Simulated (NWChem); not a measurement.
**C₃H₆F₂O: single-point calculation (part 1 of 2)**

System: C₃H₆F₂O, SMILES CC(F)OCF.
Method: CCSD/pcseg-1, RHF (NWChem 7.3.0).

The geometry comes from this level: PBE0-D4/def2-TZVP.

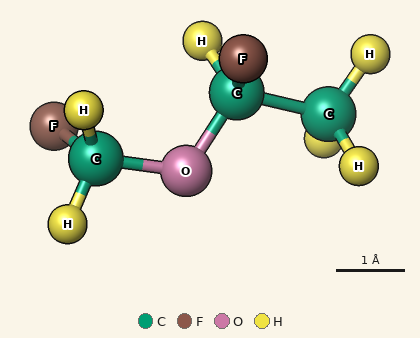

Fig. 1: The structure (ball-and-stick view, seen at a tilt). Bond lengths as drawn: C–C 1.50 Å, C–F 1.38 to 1.39 Å, C–H 1.09 to 1.10 Å and C–O 1.38 to 1.39 Å.

Key numbers

| quantity | value |
| --- | --- |
| outcome | converged |
| total energy | −391.734242 hartree |
| SCF energy | −390.727288 hartree |
| MP2 energy | −391.695515 hartree |
| correlation energy | −1.006955 hartree |
| basis functions | 114 |
| HOMO of the SCF reference | −13.61 eV |
| LUMO of the SCF reference | 4.59 eV |
| hardware | 1 thread of AMD EPYC (Zen 3), 128 GiB of memory available, shared host |
| wall time | 7.9 min |
| peak memory | 0.55 GiB |

Input
```
echo
start mol
memory total 2200 mb
geometry units angstroms noautosym nocenter noautoz
   load mol.xyz
end
basis spherical bse
   C library pcseg-1
   F library pcseg-1
   O library pcseg-1
   H library pcseg-1
end
scf
   thresh 1e-08
   maxiter 80
end
ccsd
   freeze core 6
   maxiter 60
end
task ccsd energy
```

File mol.xyz
```
12

C     -1.648600    -0.722900     0.053800
C     -0.203900    -0.422200     0.307800
F      0.011000    -0.294300     1.670100
O      0.120400     0.779800    -0.309600
C      1.468200     1.062600    -0.357400
F      2.087800     0.292900    -1.316800
H     -1.936500    -1.631200     0.582900
H     -2.260400     0.109400     0.404400
H     -1.814700    -0.862400    -1.014800
H      0.465500    -1.221100    -0.029500
H      1.963900     0.855100     0.595600
H      1.565600     2.109100    -0.646800
```

Launched with:
```bash
nwchem mol.nw > mol.out
```

What the program printed
```
============================== echo of input deck ==============================
echo
start mol
memory total 2200 mb
geometry units angstroms noautosym nocenter noautoz
   load mol.xyz
end
basis spherical bse
   C library pcseg-1
   F library pcseg-1
   O library pcseg-1
   H library pcseg-1
end
scf
   thresh 1e-08
   maxiter 80
end
ccsd
   freeze core 6
   maxiter 60
end
task ccsd energy
================================================================================

             Northwest Computational Chemistry Package (NWChem) 7.3.0
             --------------------------------------------------------

           Job information
           ---------------

    nwchem branch   = 7.3.0
    use scalapack   = T
    input           = mol.nw
    prefix          = mol.
    data base       = ./mol.db
    status          = startup
    nproc           =        1

           Memory information
           ------------------

    heap     =     72089596 doubles =      550.0 Mbytes
    stack    =     72089601 doubles =      550.0 Mbytes
    global   =    144179200 doubles =     1100.0 Mbytes (distinct from heap & stack)
    total    =    288358397 doubles =     2200.0 Mbytes
    verify   = yes
    hardfail = no

           Directory information
           ---------------------

  0 permanent = .
  0 scratch   = .

                                NWChem Input Module
                                -------------------

 Scaling coordinates for geometry "geometry" by  1.889725989
 (inverse scale =  0.529177249)

                             Geometry "geometry" -> ""
                             -------------------------

 Output coordinates in angstroms (scale by  1.889725989 to convert to a.u.)

  No.       Tag          Charge          X              Y              Z
 ---- ---------------- ---------- -------------- -------------- --------------
    1 C                    6.0000    -1.64860000    -0.72290000     0.05380000
    2 C                    6.0000    -0.20390000    -0.42220000     0.30780000
    3 F                    9.0000     0.01100000    -0.29430000     1.67010000
    4 O                    8.0000     0.12040000     0.77980000    -0.30960000
    5 C                    6.0000     1.46820000     1.06260000    -0.35740000
    6 F                    9.0000     2.08780000     0.29290000    -1.31680000
    7 H                    1.0000    -1.93650000    -1.63120000     0.58290000
    8 H                    1.0000    -2.26040000     0.10940000     0.40440000
    9 H                    1.0000    -1.81470000    -0.86240000    -1.01480000
   10 H                    1.0000     0.46550000    -1.22110000    -0.02950000
   11 H                    1.0000     1.96390000     0.85510000     0.59560000
   12 H                    1.0000     1.56560000     2.10910000    -0.64680000

      Atomic Mass
      -----------

      C                 12.000000
      F                 18.998400
      O                 15.994910
      H                  1.007825

 Effective nuclear repulsion energy (a.u.)     264.2465444208

            Nuclear Dipole moment (a.u.)
            ----------------------------
        X                 Y               Z
 ---------------- ---------------- ----------------
    29.3474446026     9.6181383641     1.1714411403

            XYZ format geometry
            -------------------
    12
 geometry
 C                    -1.64860000    -0.72290000     0.05380000
 C                    -0.20390000    -0.42220000     0.30780000
 F                     0.01100000    -0.29430000     1.67010000
 O                     0.12040000     0.77980000    -0.30960000
 C                     1.46820000     1.06260000    -0.35740000
 F                     2.08780000     0.29290000    -1.31680000
 H                    -1.93650000    -1.63120000     0.58290000
 H                    -2.26040000     0.10940000     0.40440000
 H                    -1.81470000    -0.86240000    -1.01480000
 H                     0.46550000    -1.22110000    -0.02950000
 H                     1.96390000     0.85510000     0.59560000
 H                     1.56560000     2.10910000    -0.64680000

 ==============================================================================
                                internuclear distances
 ------------------------------------------------------------------------------
       center one      |      center two      | atomic units |  angstroms
 ------------------------------------------------------------------------------
    2 C                |   1 C                |     2.82960  |     1.49736
    3 F                |   2 C                |     2.61739  |     1.38506
    4 O                |   2 C                |     2.62608  |     1.38966
    5 C                |   4 O                |     2.60400  |     1.37798
    6 F                |   5 C                |     2.60261  |     1.37724
    7 H                |   1 C                |     2.05958  |     1.08988
    8 H                |   1 C                |     2.06140  |     1.09085
    9 H                |   1 C                |     2.06054  |     1.09039
   10 H                |   2 C                |     2.07018  |     1.09549
   11 H                |   5 C                |     2.06749  |     1.09407
   12 H                |   5 C                |     2.06006  |     1.09014
 ------------------------------------------------------------------------------
                         number of included internuclear distances:         11
 ==============================================================================

 ==============================================================================
                                 internuclear angles
 ------------------------------------------------------------------------------
        center 1       |       center 2       |       center 3       |  degrees
 ------------------------------------------------------------------------------
    2 C                |   1 C                |   7 H                |   109.87
    2 C                |   1 C                |   8 H                |   109.47
    2 C                |   1 C                |   9 H                |   109.81
    7 H                |   1 C                |   8 H                |   109.37
    7 H                |   1 C                |   9 H                |   109.20
    8 H                |   1 C                |   9 H                |   109.10
    1 C                |   2 C                |   3 F                |   109.58
    1 C                |   2 C                |   4 O                |   108.87
    1 C                |   2 C                |  10 H                |   113.01
    3 F                |   2 C                |   4 O                |   108.72
    3 F                |   2 C                |  10 H                |   105.98
    4 O                |   2 C                |  10 H                |   110.57
    2 C                |   4 O                |   5 C                |   114.91
    4 O                |   5 C                |   6 F                |   110.46
    4 O                |   5 C                |  11 H                |   111.96
    4 O                |   5 C                |  12 H                |   107.07
    6 F                |   5 C                |  11 H                |   107.28
    6 F                |   5 C                |  12 H                |   108.14
   11 H                |   5 C                |  12 H                |   111.89
 ------------------------------------------------------------------------------
                            number of included internuclear angles:         19
 ==============================================================================

                      Basis "ao basis" -> "" (spherical)
                      -----
  [basis functions not shown]

 Summary of "ao basis" -> "" (spherical)
 ------------------------------------------------------------------------------
       Tag                 Description            Shells   Functions and Types
 ---------------- ------------------------------  ------  ---------------------
 C                          pcseg-1                  6       14   3s2p1d
 F                          pcseg-1                  6       14   3s2p1d
 O                          pcseg-1                  6       14   3s2p1d
 H                          pcseg-1                  3        5   2s1p

                                 NWChem SCF Module
                                 -----------------

  ao basis        = "ao basis"
  functions       =   114
  atoms           =    12
  closed shells   =    25
  open shells     =     0
  charge          =   0.00
  wavefunction    = RHF
  input vectors   = atomic
  output vectors  = ./mol.movecs
  use symmetry    = F
  symmetry adapt  = F

 Summary of "ao basis" -> "ao basis" (spherical)
 ------------------------------------------------------------------------------
       Tag                 Description            Shells   Functions and Types
 ---------------- ------------------------------  ------  ---------------------
 C                          pcseg-1                  6       14   3s2p1d
 F                          pcseg-1                  6       14   3s2p1d
 O                          pcseg-1                  6       14   3s2p1d
 H                          pcseg-1                  3        5   2s1p

 Forming initial guess at       0.1s

      Superposition of Atomic Density Guess
      -------------------------------------

 Sum of atomic energies:        -389.37680620

      Non-variational initial energy
      ------------------------------

 Total energy =    -392.213292
 1-e energy   =   -1060.683683
 2-e energy   =     404.223847
 HOMO         =      -0.384441
 LUMO         =       0.106830

 Starting SCF solution at       0.5s

 ----------------------------------------------
         Quadratically convergent ROHF

 Convergence threshold     :          1.000E-08
 Maximum no. of iterations :           80
 Final Fock-matrix accuracy:          1.000E-10
 ----------------------------------------------

              iter       energy          gnorm     gmax       time
             ----- ------------------- --------- --------- --------
                 1     -390.6051055443  1.42D+00  2.00D-01      2.7
                 2     -390.7139694023  4.06D-01  6.73D-02      7.0
                 3     -390.7272397008  2.00D-02  3.34D-03     12.6
                 4     -390.7272876473  1.73D-04  3.31D-05     21.4
                 5     -390.7272876507  2.54D-08  3.65D-09     36.2
                 6     -390.7272876507  7.52D-10  1.53D-10     43.4

       Final RHF  results
       ------------------

         Total SCF energy =   -390.727287650722
      One-electron energy =  -1064.236235786825
      Two-electron energy =    409.262403715310
 Nuclear repulsion energy =    264.246544420793

        Time for solution =     42.8s

             Final eigenvalues
             -----------------

              1
    1  -26.2703
    2  -26.2691
    3  -20.5801
    4  -11.3700
    5  -11.3694
    6  -11.2263
    7   -1.6260
    8   -1.6175
    9   -1.4357
   10   -1.0623
   11   -0.9499
   12   -0.8720
   13   -0.7726
   14   -0.7563
   15   -0.7410
   16   -0.7111
   17   -0.6893
   18   -0.6529
   19   -0.6095
   20   -0.6035
   21   -0.5656
   22   -0.5576
   23   -0.5383
   24   -0.5094
   25   -0.5000
   26    0.1686
   27    0.1793
   28    0.1990
   29    0.2242
   30    0.2257
   31    0.2393
   32    0.2939
   33    0.3130
   34    0.3261
   35    0.3637

                       ROHF Final Molecular Orbital Analysis
                       -------------------------------------

 Vector    9  Occ=2.000000D+00  E=-1.435699D+00
              MO Center=  3.1D-01,  6.1D-01, -2.0D-01, r^2= 9.5D-01
   Bfn.  Coefficient  Atom+Function         Bfn.  Coefficient  Atom+Function
  ----- ------------  ---------------      ----- ------------  ---------------
    45      0.448484   4 O  s                44      0.425193   4 O  s
    43     -0.212844   4 O  s

 Vector   10  Occ=2.000000D+00  E=-1.062305D+00
              MO Center= -5.5D-01, -2.5D-01,  8.4D-02, r^2= 2.5D+00
   Bfn.  Coefficient  Atom+Function         Bfn.  Coefficient  Atom+Function
  ----- ------------  ---------------      ----- ------------  ---------------
     2      0.285595   1 C  s                16      0.278052   2 C  s
    58     -0.173368   5 C  s

 Vector   11  Occ=2.000000D+00  E=-9.499494D-01
              MO Center=  5.0D-01,  4.2D-01, -2.9D-01, r^2= 4.1D+00
   Bfn.  Coefficient  Atom+Function         Bfn.  Coefficient  Atom+Function
  ----- ------------  ---------------      ----- ------------  ---------------
    58      0.325472   5 C  s                 2      0.212924   1 C  s
   110      0.170170  12 H  s                57     -0.150138   5 C  s
   105      0.150568  11 H  s

 Vector   12  Occ=2.000000D+00  E=-8.719608D-01
              MO Center= -2.2D-02, -1.8D-01,  3.1D-01, r^2= 3.2D+00
   Bfn.  Coefficient  Atom+Function         Bfn.  Coefficient  Atom+Function
  ----- ------------  ---------------      ----- ------------  ---------------
    16      0.253737   2 C  s                34     -0.253908   3 F  pz
   100      0.189686  10 H  s                 2     -0.166961   1 C  s
    37     -0.160524   3 F  pz               45     -0.156934   4 O  s

 Vector   13  Occ=2.000000D+00  E=-7.726105D-01
              MO Center=  6.3D-01,  1.8D-01,  3.9D-02, r^2= 2.8D+00
   Bfn.  Coefficient  Atom+Function         Bfn.  Coefficient  Atom+Function
  ----- ------------  ---------------      ----- ------------  ---------------
    33      0.246857   3 F  py               19      0.241735   2 C  py
    60      0.211958   5 C  px               46     -0.208365   4 O  px
    48      0.194807   4 O  pz               74      0.195233   6 F  px
   100     -0.171533  10 H  s                36      0.159787   3 F  py

 Vector   14  Occ=2.000000D+00  E=-7.563160D-01
              MO Center=  6.8D-01,  2.6D-01,  1.5D-01, r^2= 3.5D+00
   Bfn.  Coefficient  Atom+Function         Bfn.  Coefficient  Atom+Function
  ----- ------------  ---------------      ----- ------------  ---------------
    34      0.292484   3 F  pz               76      0.264233   6 F  pz
    61     -0.213926   5 C  py               47     -0.211689   4 O  py
    20     -0.209615   2 C  pz               37      0.197841   3 F  pz
    32      0.188229   3 F  px               79      0.173883   6 F  pz

 Vector   15  Occ=2.000000D+00  E=-7.409885D-01
              MO Center=  1.1D+00,  3.8D-01, -4.9D-01, r^2= 3.1D+00
   Bfn.  Coefficient  Atom+Function         Bfn.  Coefficient  Atom+Function
  ----- ------------  ---------------      ----- ------------  ---------------
    75      0.365550   6 F  py               62     -0.260113   5 C  pz
    78      0.239251   6 F  py               46     -0.184608   4 O  px
    74     -0.164020   6 F  px               48     -0.154143   4 O  pz
```
